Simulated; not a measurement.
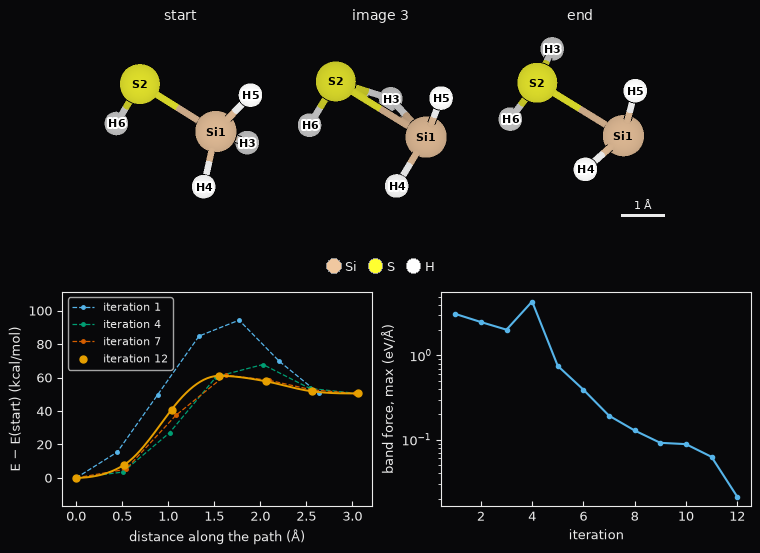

NEB run on SiH₄S. Images are numbered from 0 (start) to 6 (end). The plot follows the band through its iterations. The picture is a ball-and-stick view, seen at a tilt.

Computed with RKS PBE0-D4/def2-SVP. Run with 5 movable images; climbing image.

Q: Judge this run.

A: The run is converged, with reservations. The band converged in 12 iterations. The largest component of the band force went from 3.1 to 0.021 eV/Å. The climbing image converged on the top of the path. Its curvatures weren't checked. The largest force component is 0.25 eV/Å at the start and 0.24 eV/Å at the end; unless such forces sit on atoms held in place, that end is no minimum, and the barrier measured from it can be far off. The first iteration put the highest image at 94.4 kcal/mol. Forward barrier 61.1 kcal/mol, backward barrier 10.5 kcal/mol, with image 3 at the top; the reaction energy is +50.5 kcal/mol.

The run took 45 s on 2 threads of Arm Neoverse V2, on a shared host.
